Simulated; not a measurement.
# Cl4H2HfS: reaction (ligand exchange)

Wanted: the energy profile along the reaction (ligand exchange), from relaxed end points and a band of images. Meant to form: Hf1–S6, H8–Cl2; to break: Hf1–Cl2, H8–S6. The start is a guess near the saddle point, from which both ends are pulled out.

All numbers below are computed with an electronic-structure code (RKS LDA/def2-SVP).

## (1) The system as given

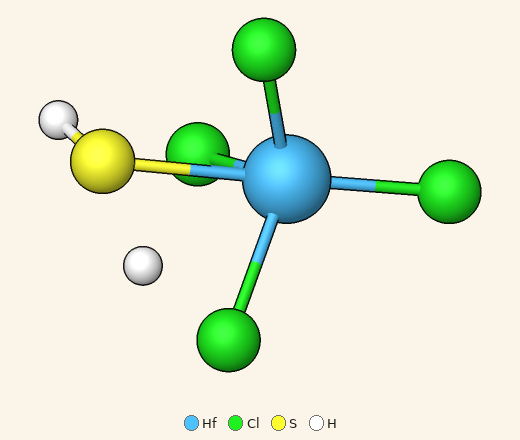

Start, viewed from a chosen angle; hafnium blue, chlorine green, sulfur yellow, hydrogen white.

As a file:

```xyz
8

Hf    0.0000    0.0000    0.0000
Cl    0.0000    0.0000    2.8700
Cl    2.3764    0.0000   -0.8392
Cl   -1.1869    2.0563   -0.8392
Cl   -1.1869   -2.0563   -0.8392
S    -2.7046    0.0000    0.8987
H    -3.4602   -0.8728    0.1067
H    -1.5972    0.0000    2.2626
```

## (2) Pulling towards end A

Springs on the bonds that form and break draw the guess towards this end; the thresholds are loose.

Contents of input.yaml:

```yaml
crystal:
  periodic: [false, false, false]
  atoms:
    - { symbol: Hf, position_ang: [0.0, 0.0, 0.0] }
    - { symbol: Cl, position_ang: [0.0, 0.0, 2.87] }
    - { symbol: Cl, position_ang: [2.3764, 0.0, -0.8392] }
    - { symbol: Cl, position_ang: [-1.1869, 2.0563, -0.8392] }
    - { symbol: Cl, position_ang: [-1.1869, -2.0563, -0.8392] }
    - { symbol: S, position_ang: [-2.7046, 0.0, 0.8987] }
    - { symbol: H, position_ang: [-3.4602, -0.8728, 0.1067] }
    - { symbol: H, position_ang: [-1.5972, 0.0, 2.2626] }
basis:
  gaussian: { orbitals: def2-SVP }
hamiltonian:
  xc: lda
relax:
  f_tol: 0.15
  max_steps: 25
  restrain:
    - { distance: [0, 5], at: 3.75, k: 30.0 }
    - { distance: [7, 1], at: 2.57, k: 30.0 }
    - { distance: [0, 1], at: 2.52, k: 30.0 }
    - { distance: [7, 5], at: 1.4, k: 30.0 }
```

The run is started by

```console
dft run input.yaml --threads 4 --pin off --max-ram 5120MiB --backend cpu --events-out ev --progress --plain --runs-dir out
```

The program printed:

```text
Warning: RAYON_NUM_THREADS=4 ignored (pool sized by the plan → 4); use --threads N
The last accepted step is kept in <dir> (removed where the run ends without a failure and the disk answers)
Engine: dft, aarch64-unknown-linux-gnu
Functional definition: SPW92
  exchange = slater_x
  correlation = pw_c
1415 factors; their error is unknown
mean field evaluation 1: about -62046.1084 eV, gradient 3.1e1 eV
mean field evaluation 2: about -61850.5576 eV, gradient 2.5e2 eV
mean field evaluation 4: about -62048.4720 eV, gradient 1.5e1 eV
mean field evaluation 8: about -62049.2557 eV, gradient 1.7e-1 eV
mean field evaluation 16: about -62049.1410 eV, gradient 1.2e-3 eV
mean field -62049.14103277 eV, -2280.2638745360 hartree, gradient 5.3e-5 eV, S^2 0.000000; 0 other end points of the search recorded, 0 dependent functions left out
the calculation of the forces begins
reference -62049.14110477 eV, -2280.2638771818 hartree; 49, 49 occupied and 83, 83 virtual orbitals, 1415 factors
relax step   1: F+E_penalty+E_count = -62049.14103277 eV  Δ(F+E_penalty+E_count) = +0.000e0 eV  max|allowed force component| = 2.346e0 eV/Å  E_restraint = 27.02272422 eV  max|allowed force component, restraints' pulls added| = 3.123e1 eV/Å  Δτ_max = 0.0000 Å  (31 SCF iters, accepted)
  distance Hf 0 - S 5 = 2.8500 Å
  distance H 7 - Cl 1 = 1.7088 Å
  distance Hf 0 - Cl 1 = 2.8700 Å
  distance H 7 - S 5 = 1.7569 Å
these checks for a lower state are left out or cut short: starts, cluster_reference, orbital_swaps, neighbouring_geometries, increment
1415 factors; their error is unknown
mean field -62049.15485253 eV, -2280.2643824026 hartree, gradient 1.4e-5 eV, S^2 0.000000; 0 other end points of the search recorded, 0 dependent functions left out
the calculation of the forces begins
reference -62049.15492380 eV, -2280.2643850218 hartree; 49, 49 occupied and 83, 83 virtual orbitals, 1415 factors
relax step   2: F+E_penalty+E_count = -62049.15485253 eV  Δ(F+E_penalty+E_count) = -1.382e-2 eV  max|allowed force component| = 3.498e0 eV/Å  E_restraint = 12.01772869 eV  max|allowed force component, restraints' pulls added| = 2.068e1 eV/Å  Δτ_max = 0.1949 Å  (40 SCF iters, accepted)
  distance Hf 0 - S 5 = 3.1382 Å
  distance H 7 - Cl 1 = 2.0067 Å
  distance Hf 0 - Cl 1 = 2.7929 Å
  distance H 7 - S 5 = 1.5875 Å
these checks for a lower state are left out or cut short: starts, cluster_reference, orbital_swaps, neighbouring_geometries, increment
1415 factors; their error is unknown
mean field evaluation 32: about -62049.6864 eV, gradient 2.1e0 eV
mean field -62049.65180685 eV, -2280.2826451372 hartree, gradient 1.0e-5 eV, S^2 0.000000; 0 other end points of the search recorded, 0 dependent functions left out
the calculation of the forces begins
reference -62049.65187758 eV, -2280.2826477365 hartree; 49, 49 occupied and 83, 83 virtual orbitals, 1415 factors
relax step   3: F+E_penalty+E_count = -62049.65180685 eV  Δ(F+E_penalty+E_count) = -4.970e-1 eV  max|allowed force component| = 4.381e0 eV/Å  E_restraint = 3.49783540 eV  max|allowed force component, restraints' pulls added| = 9.605e0 eV/Å  Δτ_max = 0.1948 Å  (37 SCF iters, accepted)
  distance Hf 0 - S 5 = 3.3799 Å
  distance H 7 - Cl 1 = 2.3069 Å
  distance Hf 0 - Cl 1 = 2.6735 Å
  distance H 7 - S 5 = 1.4586 Å
these checks for a lower state are left out or cut short: starts, cluster_reference, orbital_swaps, neighbouring_geometries, increment
1415 factors; their error is unknown
mean field -62050.78808571 eV, -2280.3244026149 hartree, gradient 2.1e-5 eV, S^2 0.000000; 0 other end points of the search recorded, 0 dependent functions left out
the calculation of the forces begins
reference -62050.78815617 eV, -2280.3244052045 hartree; 49, 49 occupied and 83, 83 virtual orbitals, 1415 factors
relax step   4: F+E_penalty+E_count = -62050.78808571 eV  Δ(F+E_penalty+E_count) = -1.136e0 eV  max|allowed force component| = 3.773e0 eV/Å  E_restraint = 0.43856901 eV  max|allowed force component, restraints' pulls added| = 4.604e0 eV/Å  Δτ_max = 0.1948 Å  (35 SCF iters, accepted)
  distance Hf 0 - S 5 = 3.5931 Å
  distance H 7 - Cl 1 = 2.5074 Å
  distance Hf 0 - Cl 1 = 2.5411 Å
  distance H 7 - S 5 = 1.4161 Å
these checks for a lower state are left out or cut short: starts, cluster_reference, orbital_swaps, neighbouring_geometries, increment
1415 factors; their error is unknown
mean field -62051.95211009 eV, -2280.3671797221 hartree, gradient 2.6e-5 eV, S^2 0.000000; 0 other end points of the search recorded, 0 dependent functions left out
the calculation of the forces begins
reference -62051.95218033 eV, -2280.3671823032 hartree; 49, 49 occupied and 83, 83 virtual orbitals, 1415 factors
relax step   5: F+E_penalty+E_count = -62051.95211009 eV  Δ(F+E_penalty+E_count) = -1.164e0 eV  max|allowed force component| = 1.905e0 eV/Å  E_restraint = 0.04855183 eV  max|allowed force component, restraints' pulls added| = 1.213e0 eV/Å  Δτ_max = 0.1978 Å  (33 SCF iters, accepted)
  distance Hf 0 - S 5 = 3.7239 Å
  distance H 7 - Cl 1 = 2.5768 Å
  distance Hf 0 - Cl 1 = 2.4737 Å
  distance H 7 - S 5 = 1.4191 Å
these checks for a lower state are left out or cut short: starts, cluster_reference, orbital_swaps, neighbouring_geometries, increment
1415 factors; their error is unknown
mean field -62052.09395504 eV, -2280.3723924277 hartree, gradient 7.6e-6 eV, S^2 0.000000; 0 other end points of the search recorded, 0 dependent functions left out
the calculation of the forces begins
reference -62052.09402603 eV, -2280.3723950368 hartree; 49, 49 occupied and 83, 83 virtual orbitals, 1415 factors
relax step   6: F+E_penalty+E_count = -62052.09395504 eV  Δ(F+E_penalty+E_count) = -1.418e-1 eV  max|allowed force component| = 1.789e0 eV/Å  E_restraint = 0.04015852 eV  max|allowed force component, restraints' pulls added| = 8.150e-1 eV/Å  Δτ_max = 0.1994 Å  (35 SCF iters, accepted)
  distance Hf 0 - S 5 = 3.7334 Å
  distance H 7 - Cl 1 = 2.5733 Å
  distance Hf 0 - Cl 1 = 2.4715 Å
  distance H 7 - S 5 = 1.4061 Å
these checks for a lower state are left out or cut short: starts, cluster_reference, orbital_swaps, neighbouring_geometries, increment
1415 factors; their error is unknown
mean field evaluation 64: about -62052.2945 eV, gradient 6.1e-1 eV
mean field -62052.18691402 eV, -2280.3758086072 hartree, gradient 7.9e-6 eV, S^2 0.000000; 0 other end points of the search recorded, 0 dependent functions left out
the calculation of the forces begins
reference -62052.18698540 eV, -2280.3758112306 hartree; 49, 49 occupied and 83, 83 virtual orbitals, 1415 factors
relax step   7: F+E_penalty+E_count = -62052.18691402 eV  Δ(F+E_penalty+E_count) = -9.296e-2 eV  max|allowed force component| = 1.614e0 eV/Å  E_restraint = 0.04042844 eV  max|allowed force component, restraints' pulls added| = 2.208e-1 eV/Å  Δτ_max = 0.1928 Å  (35 SCF iters, accepted)
  distance Hf 0 - S 5 = 3.7406 Å
  distance H 7 - Cl 1 = 2.5732 Å
  distance Hf 0 - Cl 1 = 2.4699 Å
  distance H 7 - S 5 = 1.3910 Å
these checks for a lower state are left out or cut short: starts, cluster_reference, orbital_swaps, neighbouring_geometries, increment
1415 factors; their error is unknown
mean field -62052.21342820 eV, -2280.3767829853 hartree, gradient 6.5e-6 eV, S^2 0.000000; 0 other end points of the search recorded, 0 dependent functions left out
the calculation of the forces begins
reference -62052.21349973 eV, -2280.3767856143 hartree; 49, 49 occupied and 83, 83 virtual orbitals, 1415 factors
relax step   8: F+E_penalty+E_count = -62052.21342820 eV  Δ(F+E_penalty+E_count) = -2.651e-2 eV  max|allowed force component| = 1.603e0 eV/Å  E_restraint = 0.04427263 eV  max|allowed force component, restraints' pulls added| = 1.731e-1 eV/Å  Δτ_max = 0.2000 Å  (35 SCF iters, accepted)
  distance Hf 0 - S 5 = 3.7337 Å
  distance H 7 - Cl 1 = 2.5706 Å
  distance Hf 0 - Cl 1 = 2.4693 Å
  distance H 7 - S 5 = 1.3893 Å
these checks for a lower state are left out or cut short: starts, cluster_reference, orbital_swaps, neighbouring_geometries, increment
1415 factors; their error is unknown
mean field -62052.22134321 eV, -2280.3770738567 hartree, gradient 5.9e-6 eV, S^2 0.000000; 0 other end points of the search recorded, 0 dependent functions left out
the calculation of the forces begins
reference -62052.22141467 eV, -2280.3770764829 hartree; 49, 49 occupied and 83, 83 virtual orbitals, 1415 factors
relax step   9: F+E_penalty+E_count = -62052.22134321 eV  Δ(F+E_penalty+E_count) = -7.915e-3 eV  max|allowed force component| = 1.616e0 eV/Å  E_restraint = 0.04298389 eV  max|allowed force component, restraints' pulls added| = 9.238e-2 eV/Å  Δτ_max = 0.1827 Å  (35 SCF iters, accepted)
  distance Hf 0 - S 5 = 3.7369 Å
  distance H 7 - Cl 1 = 2.5706 Å
  distance Hf 0 - Cl 1 = 2.4694 Å
  distance H 7 - S 5 = 1.3886 Å
1415 factors; their error is unknown
mean field evaluation 96: about -62051.6816 eV, gradient 1.5e1 eV
mean field -62052.22134321 eV, -2280.3770738567 hartree, gradient 6.0e-6 eV, S^2 0.000000; 1 other end points of the search recorded, 0 dependent functions left out
the calculation of the forces begins
reference -62052.22141467 eV, -2280.3770764829 hartree; 49, 49 occupied and 83, 83 virtual orbitals, 1415 factors
Total energy: -62052.22141467 eV, -2280.3770764829 hartree
Atom 0 at     0.167083     0.109627    -0.102020 Å, force    -0.373836    -0.149015     1.616314 eV/Å
Atom 1 at     0.164493    -0.009698     2.364483 Å, force     0.010807     0.089640    -1.524712 eV/Å
Atom 2 at     2.378678    -0.068889    -0.719193 Å, force    -0.016514     0.007347     0.009017 eV/Å
Atom 3 at    -0.531486     2.088288    -1.067364 Å, force    -0.002911     0.002904     0.027742 eV/Å
Atom 4 at    -0.854430    -1.729829    -1.074592 Å, force     0.029409     0.029507    -0.000809 eV/Å
Atom 5 at    -3.324003     0.120916     1.230759 Å, force     0.619134    -0.175776     0.112206 eV/Å
Atom 6 at    -3.366493    -1.171803     0.782211 Å, force     0.016590     0.081113     0.029842 eV/Å
Atom 7 at    -2.393243    -0.211412     2.206114 Å, force    -0.282678     0.114280    -0.269599 eV/Å
Dipole moment:    -0.160126    -0.181149     0.030860 e Å
```

It took 13 s on 4 threads of Arm Neoverse V2, shared host; peak memory 0.21 GiB.

Relaxation path:

| step | energy from step 1 (eV) | largest force component (eV/Å) |
| --- | --- | --- |
| 1 | 0.0000 | 2.3462 |
| 2 | -0.0138 | 3.4976 |
| 3 | -0.5108 | 4.3810 |
| 4 | -1.6471 | 3.7734 |
| 5 | -2.8111 | 1.9053 |
| 6 | -2.9529 | 1.7894 |
| 7 | -3.0459 | 1.6138 |
| 8 | -3.0724 | 1.6031 |
| 9 | -3.0803 | 1.6163 |

Step 1 is the start. Energies and forces in the table leave out the springs, which the log lists apart; the run stops on the force with the springs' pull added.

After: Bond lengths: Hf1–Cl2 2.469 Å, Hf1–Cl3 2.303 Å, Hf1–Cl4 2.310 Å, Hf1–Cl5 2.318 Å, S6–H7 1.369 Å, S6–H8 1.389 Å. Angles: Cl2–Hf1–Cl3 105.4°, Cl2–Hf1–Cl4 117.3°, Cl2–Hf1–Cl5 112.4°, Cl3–Hf1–Cl4 104.2°, Cl3–Hf1–Cl5 104.4°, Cl4–Hf1–Cl5 111.8°, H7–S6–H8 91.4°.

Pairs that crossed the distance rule for bonds on the way: came closer S6–H8; moved apart Hf1–S6.

## (3) Relaxing end A

It starts where the restrained run ended.

Contents of input.yaml:

```yaml
crystal:
  periodic: [false, false, false]
  atoms:
    - { symbol: Hf, position_ang: [0.167083, 0.109627, -0.10202] }
    - { symbol: Cl, position_ang: [0.164493, -0.009698, 2.364483] }
    - { symbol: Cl, position_ang: [2.378678, -0.068889, -0.719193] }
    - { symbol: Cl, position_ang: [-0.531486, 2.088288, -1.067364] }
    - { symbol: Cl, position_ang: [-0.85443, -1.729829, -1.074592] }
    - { symbol: S, position_ang: [-3.324003, 0.120916, 1.230759] }
    - { symbol: H, position_ang: [-3.366493, -1.171803, 0.782211] }
    - { symbol: H, position_ang: [-2.393243, -0.211412, 2.206114] }
basis:
  gaussian: { orbitals: def2-SVP }
hamiltonian:
  xc: lda
relax:
  f_tol: 0.03
  max_steps: 50
```

The run is started by

```console
dft run input.yaml --threads 4 --pin off --max-ram 5120MiB --backend cpu --events-out ev --progress --plain --runs-dir out
```

The program printed:

```text
Warning: RAYON_NUM_THREADS=4 ignored (pool sized by the plan → 4); use --threads N
The last accepted step is kept in <dir> (removed where the run ends without a failure and the disk answers)
Engine: dft, aarch64-unknown-linux-gnu
Functional definition: SPW92
  exchange = slater_x
  correlation = pw_c
1415 factors; their error is unknown
mean field evaluation 1: about -62051.1136 eV, gradient 2.1e1 eV
mean field evaluation 2: about -62049.2106 eV, gradient 3.5e1 eV
mean field evaluation 4: about -62052.3200 eV, gradient 2.3e0 eV
mean field evaluation 8: about -62052.3356 eV, gradient 6.0e-2 eV
mean field evaluation 16: about -62052.2213 eV, gradient 7.3e-5 eV
mean field -62052.22134722 eV, -2280.3770740042 hartree, gradient 7.3e-5 eV, S^2 0.000000; 0 other end points of the search recorded, 0 dependent functions left out
the calculation of the forces begins
reference -62052.22141858 eV, -2280.3770766264 hartree; 49, 49 occupied and 83, 83 virtual orbitals, 1415 factors
relax step   1: F+E_penalty+E_count = -62052.22134722 eV  Δ(F+E_penalty+E_count) = +0.000e0 eV  max|allowed force component| = 1.615e0 eV/Å  Δτ_max = 0.0000 Å  (26 SCF iters, accepted)
these checks for a lower state are left out or cut short: starts, cluster_reference, orbital_swaps, neighbouring_geometries, increment
1415 factors; their error is unknown
mean field -62052.38704727 eV, -2280.3831633684 hartree, gradient 2.7e-5 eV, S^2 0.000000; 0 other end points of the search recorded, 0 dependent functions left out
the calculation of the forces begins
reference -62052.38711907 eV, -2280.3831660070 hartree; 49, 49 occupied and 83, 83 virtual orbitals, 1415 factors
relax step   2: F+E_penalty+E_count = -62052.38704727 eV  Δ(F+E_penalty+E_count) = -1.657e-1 eV  max|allowed force component| = 1.458e0 eV/Å  Δτ_max = 0.1945 Å  (33 SCF iters, accepted)
these checks for a lower state are left out or cut short: starts, cluster_reference, orbital_swaps, neighbouring_geometries, increment
1415 factors; their error is unknown
mean field evaluation 32: about -62052.5612 eV, gradient 7.5e-6 eV
mean field -62052.56118347 eV, -2280.3895627558 hartree, gradient 7.5e-6 eV, S^2 0.000000; 0 other end points of the search recorded, 0 dependent functions left out
the calculation of the forces begins
reference -62052.56125585 eV, -2280.3895654158 hartree; 49, 49 occupied and 83, 83 virtual orbitals, 1415 factors
relax step   3: F+E_penalty+E_count = -62052.56118347 eV  Δ(F+E_penalty+E_count) = -1.741e-1 eV  max|allowed force component| = 4.904e-1 eV/Å  Δτ_max = 0.1947 Å  (34 SCF iters, accepted)
these checks for a lower state are left out or cut short: starts, cluster_reference, orbital_swaps, neighbouring_geometries, increment
1415 factors; their error is unknown
mean field -62052.62727395 eV, -2280.3919915363 hartree, gradient 1.9e-5 eV, S^2 0.000000; 0 other end points of the search recorded, 0 dependent functions left out
the calculation of the forces begins
reference -62052.62734764 eV, -2280.3919942445 hartree; 49, 49 occupied and 83, 83 virtual orbitals, 1415 factors
relax step   4: F+E_penalty+E_count = -62052.62727395 eV  Δ(F+E_penalty+E_count) = -6.609e-2 eV  max|allowed force component| = 7.331e-1 eV/Å  Δτ_max = 0.1953 Å  (33 SCF iters, accepted)
these checks for a lower state are left out or cut short: starts, cluster_reference, orbital_swaps, neighbouring_geometries, increment
1415 factors; their error is unknown
mean field -62052.65683100 eV, -2280.3930777377 hartree, gradient 7.7e-6 eV, S^2 0.000000; 0 other end points of the search recorded, 0 dependent functions left out
the calculation of the forces begins
reference -62052.65690429 eV, -2280.3930804312 hartree; 49, 49 occupied and 83, 83 virtual orbitals, 1415 factors
relax step   5: F+E_penalty+E_count = -62052.65683100 eV  Δ(F+E_penalty+E_count) = -2.956e-2 eV  max|allowed force component| = 2.864e-1 eV/Å  Δτ_max = 0.1464 Å  (35 SCF iters, accepted)
these checks for a lower state are left out or cut short: starts, cluster_reference, orbital_swaps, neighbouring_geometries, increment
1415 factors; their error is unknown
mean field -62052.66758757 eV, -2280.3934730344 hartree, gradient 9.6e-6 eV, S^2 0.000000; 0 other end points of the search recorded, 0 dependent functions left out
the calculation of the forces begins
reference -62052.66766078 eV, -2280.3934757247 hartree; 49, 49 occupied and 83, 83 virtual orbitals, 1415 factors
relax step   6: F+E_penalty+E_count = -62052.66758757 eV  Δ(F+E_penalty+E_count) = -1.076e-2 eV  max|allowed force component| = 1.288e-1 eV/Å  Δτ_max = 0.0809 Å  (29 SCF iters, accepted)
these checks for a lower state are left out or cut short: starts, cluster_reference, orbital_swaps, neighbouring_geometries, increment
1415 factors; their error is unknown
mean field -62052.67397376 eV, -2280.3937077226 hartree, gradient 8.6e-6 eV, S^2 0.000000; 0 other end points of the search recorded, 0 dependent functions left out
the calculation of the forces begins
reference -62052.67404719 eV, -2280.3937104210 hartree; 49, 49 occupied and 83, 83 virtual orbitals, 1415 factors
relax step   7: F+E_penalty+E_count = -62052.67397376 eV  Δ(F+E_penalty+E_count) = -6.386e-3 eV  max|allowed force component| = 2.804e-2 eV/Å  Δτ_max = 0.0638 Å  (30 SCF iters, accepted)
1415 factors; their error is unknown
mean field evaluation 64: about -62052.7905 eV, gradient 2.9e-1 eV
mean field -62052.67397376 eV, -2280.3937077226 hartree, gradient 6.5e-6 eV, S^2 0.000000; 1 other end points of the search recorded, 0 dependent functions left out
the calculation of the forces begins
reference -62052.67404719 eV, -2280.3937104210 hartree; 49, 49 occupied and 83, 83 virtual orbitals, 1415 factors
Total energy: -62052.67404719 eV, -2280.3937104210 hartree
Atom 0 at    -0.080921     0.051355     0.020592 Å, force     0.028044     0.003168     0.020899 eV/Å
Atom 1 at     0.277680    -0.022311     2.336570 Å, force    -0.006578     0.000189     0.011523 eV/Å
Atom 2 at     2.124332    -0.065858    -0.688857 Å, force     0.008334    -0.002040    -0.011462 eV/Å
Atom 3 at    -0.685055     2.112702    -0.880698 Å, force    -0.020727    -0.001809     0.004356 eV/Å
Atom 4 at    -0.921808    -1.870139    -1.023753 Å, force    -0.021922    -0.003269    -0.004701 eV/Å
Atom 5 at    -2.818900     0.168787     0.942882 Å, force     0.003180     0.008766    -0.020346 eV/Å
Atom 6 at    -3.125803    -1.134067     0.664253 Å, force     0.007373    -0.004182     0.005560 eV/Å
Atom 7 at    -2.528926    -0.113269     2.249409 Å, force     0.002296    -0.000823    -0.005829 eV/Å
Dipole moment:    -0.717480    -0.186234     0.372613 e Å
```

Run time: 11 s. Hardware: 4 threads of Arm Neoverse V2, shared host; peak memory 0.21 GiB.

Relaxation path:

| step | energy from step 1 (eV) | largest force component (eV/Å) |
| --- | --- | --- |
| 1 | 0.0000 | 1.6150 |
| 2 | -0.1657 | 1.4576 |
| 3 | -0.3398 | 0.4904 |
| 4 | -0.4059 | 0.7331 |
| 5 | -0.4355 | 0.2864 |
| 6 | -0.4462 | 0.1288 |
| 7 | -0.4526 | 0.0280 |

Step 1 is the start.

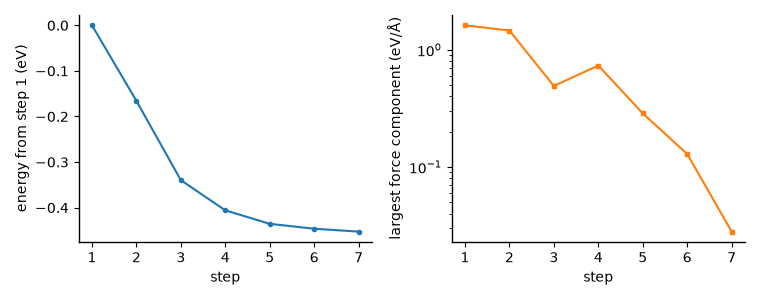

How energy and force went from step to step.

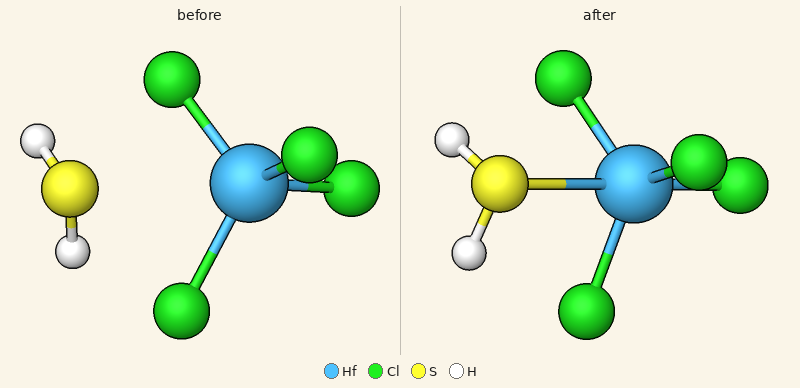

The structure before (left) and after (right), drawn at the same scale.

After: Bond lengths: Hf1–Cl2 2.345 Å, Hf1–Cl3 2.320 Å, Hf1–Cl4 2.329 Å, Hf1–Cl5 2.343 Å, Hf1–S6 2.892 Å, S6–H7 1.367 Å, S6–H8 1.368 Å. Angles: Cl2–Hf1–Cl3 98.9°, Cl2–Hf1–Cl4 116.7°, Cl2–Hf1–Cl5 118.0°, Cl2–Hf1–S6 80.3°, Cl3–Hf1–Cl4 100.0°, Cl3–Hf1–Cl5 99.4°, Cl3–Hf1–S6 179.0°, Cl4–Hf1–Cl5 117.4°, Cl4–Hf1–S6 80.9°, Cl5–Hf1–S6 80.5°, Hf1–S6–H7 96.2°, Hf1–S6–H8 95.5°, H7–S6–H8 92.6°.

Pairs that crossed the distance rule for bonds on the way: came closer Hf1–S6.

(Continued in part 2 of 4.)
